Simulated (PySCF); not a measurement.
## NMR shielding calculation of C8H12B2O

- system: C8H12B2O
- method: GIAO PBE0/pcSseg-1 NMR shielding, non-relativistic, IEF-PCM benzene (PySCF 2.14.0)

The geometry comes from this level: PBE0-D3(BJ)/def2-SVP. It belongs to a series of runs on one base structure; here: solvent benzene. Figures and captions count atoms from 1; the log counts them from 0 in places.

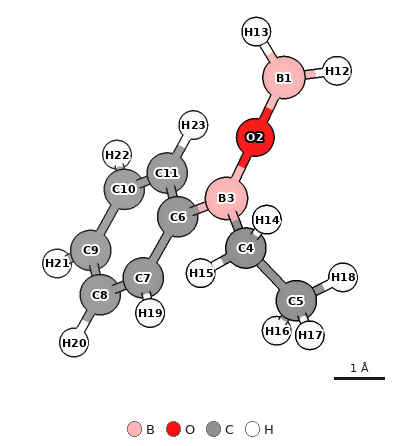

*The structure (ball-and-stick view, seen at a tilt; atoms are numbered from 1 in the order of the input).*

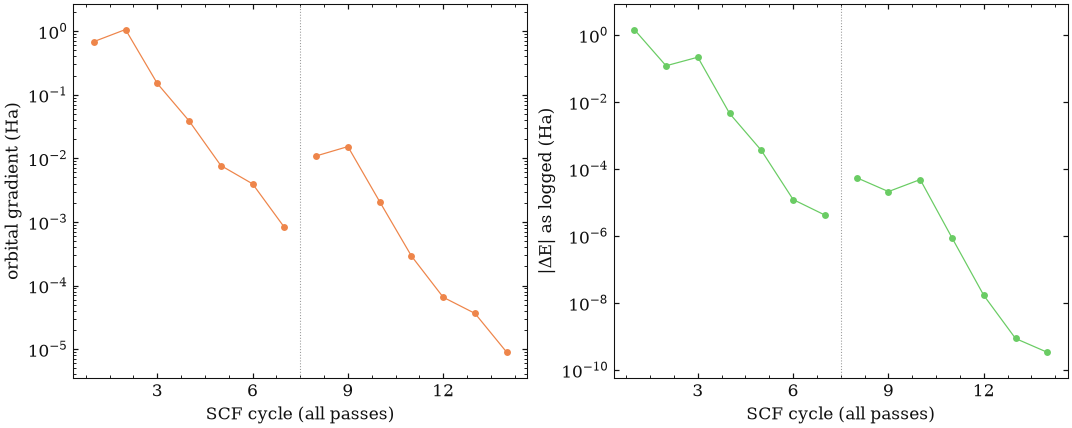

*Convergence of the self-consistent field: orbital gradient and size of the energy change against the SCF cycle. The dotted line marks the change from a coarse to the final integration grid.*

The first 7 cycles use a coarse grid, the final grid takes over at cycle 8, and the field converges after 14 cycles in all.

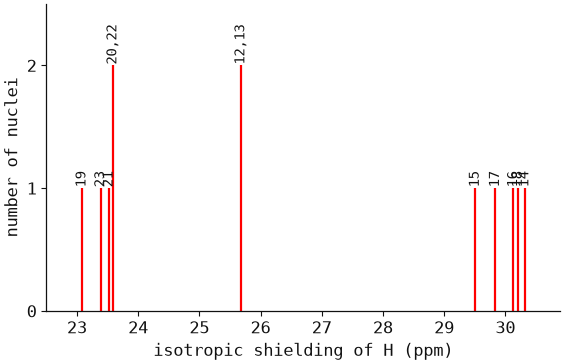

*Isotropic shieldings of the hydrogen nuclei in this fixed geometry, labelled by atom number; shielding grows to the right, so chemical shift grows to the left.*

The least shielded is H19 (23.1 ppm), the most shielded H14 (30.3 ppm).

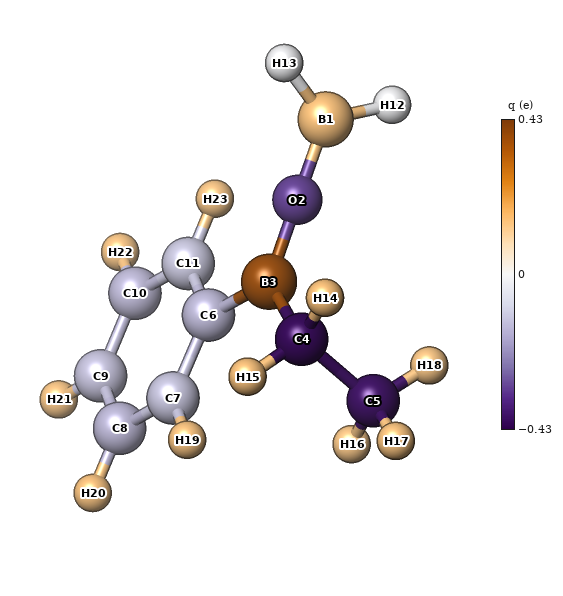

*IAO charges, as the colour of each atom (ball-and-stick view, seen at a tilt; atoms are numbered from 1 in the order of the input).*

By element: B +0.15 to +0.39, O −0.32, C −0.41 to −0.12 and H −0.01 to +0.16 e.

These pictures come from the run below.

### Input file
```
{"job": {"kind": "nmr", "xc": "PBE0", "basis": "pcSseg-1", "solvent": "benzene", "pop": true}, "charge": 0, "multiplicity": 1}
B      1.280849     2.836390    -0.494195
O      1.108622     1.589443    -0.068508
B      0.950401     0.319756     0.368648
C      2.237919    -0.499707     0.778338
C      2.661210    -1.478860    -0.323058
C     -0.503348    -0.270431     0.384202
C     -0.756623    -1.557648     0.888071
C     -2.042622    -2.092521     0.896836
C     -3.109050    -1.345491     0.397536
C     -2.883676    -0.064278    -0.107425
C     -1.595356     0.462071    -0.111310
H      1.476985     3.029498    -1.675119
H      1.232505     3.743041     0.309308
H      3.065171     0.195309     0.996129
H      2.044753    -1.057861     1.710795
H      1.864117    -2.203296    -0.552158
H      3.557141    -2.051479    -0.036413
H      2.896898    -0.951826    -1.261173
H      0.068769    -2.153807     1.286183
H     -2.215964    -3.095419     1.294608
H     -4.119479    -1.762307     0.402438
H     -3.717603     0.523717    -0.498547
H     -1.429183     1.466489    -0.510273
```

The first line tells a small driver script what to run in PySCF; the rest is the geometry in Å.

### Output
```
coarse grid: 19392 points
cycle   1  E = -436.3322448718  dE =  1.454e+00  |g| = 6.825e-01  |ddm| = 4.402e+00
cycle   2  E = -436.2120344406  dE =  1.202e-01  |g| = 1.059e+00  |ddm| = 1.248e+00
cycle   3  E = -436.4288021189  dE = -2.168e-01  |g| = 1.504e-01  |ddm| = 7.353e-01
cycle   4  E = -436.4333379038  dE = -4.536e-03  |g| = 3.887e-02  |ddm| = 1.303e-01
cycle   5  E = -436.4336944334  dE = -3.565e-04  |g| = 7.712e-03  |ddm| = 3.735e-02
cycle   6  E = -436.4337066308  dE = -1.220e-05  |g| = 3.970e-03  |ddm| = 1.061e-02
cycle   7  E = -436.4337108220  dE = -4.191e-06  |g| = 8.238e-04  |ddm| = 4.217e-03
final grid: 187752 points
cycle   8  E = -436.5070049681  dE = -5.477e-05  |g| = 1.090e-02  |ddm| = 4.756e-02
cycle   9  E = -436.5069839004  dE =  2.107e-05  |g| = 1.530e-02  |ddm| = 1.905e-02
cycle  10  E = -436.5070320675  dE = -4.817e-05  |g| = 2.086e-03  |ddm| = 1.045e-02
cycle  11  E = -436.5070329477  dE = -8.802e-07  |g| = 2.915e-04  |ddm| = 1.629e-03
cycle  12  E = -436.5070329645  dE = -1.683e-08  |g| = 6.549e-05  |ddm| = 2.538e-04
cycle  13  E = -436.5070329654  dE = -8.653e-10  |g| = 3.649e-05  |ddm| = 8.498e-05
cycle  14  E = -436.5070329657  dE = -3.348e-10  |g| = 8.933e-06  |ddm| = 4.041e-05
converged SCF energy = -436.5070329657

GIAO shielding tensors (ppm)
atom      isotropic    diamagn.    paramagn.     s11        s22        s33       span
  0 B       59.115     196.245    -137.130     16.594     53.480    107.270     90.676
  1 O       19.572     391.924    -372.352   -117.188     29.970    145.933    263.121
  2 B       57.617     195.777    -138.160     11.205     68.518     93.127     81.922
  3 C      169.766     254.064     -84.299    162.302    170.768    176.227     13.925
  4 C      173.364     246.236     -72.873    163.693    171.756    184.642     20.949
  5 C       47.182     259.189    -212.007    -46.447     -6.195    194.189    240.635
  6 C       40.897     254.290    -213.393    -75.282     24.814    173.160    248.441
  7 C       50.686     253.502    -202.816    -62.076     38.794    175.341    237.417
  8 C       45.694     254.992    -209.298    -66.667     28.153    175.595    242.261
  9 C       50.707     253.681    -202.974    -61.517     38.082    175.555    237.072
 10 C       45.046     253.744    -208.698    -70.036     25.513    179.662    249.699
 11 H       25.660      30.517      -4.857     24.662     25.388     26.929      2.267
 12 H       25.692      29.784      -4.092     24.699     25.364     27.012      2.313
 13 H       30.316      30.453      -0.137     26.290     28.567     36.093      9.803
 14 H       29.507      32.360      -2.853     26.184     28.149     34.187      8.003
 15 H       30.131      31.310      -1.179     24.922     30.470     35.002     10.079
 16 H       29.835      26.703       3.132     25.628     26.508     37.369     11.741
 17 H       30.208      29.614       0.594     25.491     28.721     36.413     10.921
 18 H       23.080      33.965     -10.885     19.001     21.270     28.968      9.967
 19 H       23.572      29.421      -5.849     20.023     23.847     26.847      6.824
 20 H       23.521      28.211      -4.690     20.217     23.977     26.369      6.153
 21 H       23.596      30.084      -6.488     19.966     24.085     26.738      6.772
 22 H       23.385      34.281     -10.896     18.866     22.404     28.886     10.019
```

### Results in brief

- outcome: converged
- total energy: −436.507033 hartree
- HOMO: −7.41 eV
- LUMO: −1.27 eV
- dipole moment: 1.27 D
- isotropic shielding, B: 57.6 to 59.1 ppm
- isotropic shielding, O: 19.6 ppm
- isotropic shielding, C: 40.9 to 173.4 ppm
- isotropic shielding, H: 23.1 to 30.3 ppm
- hardware: 1 CPU thread, shared host
- wall time: 62 s
- peak memory: 1.3 GiB
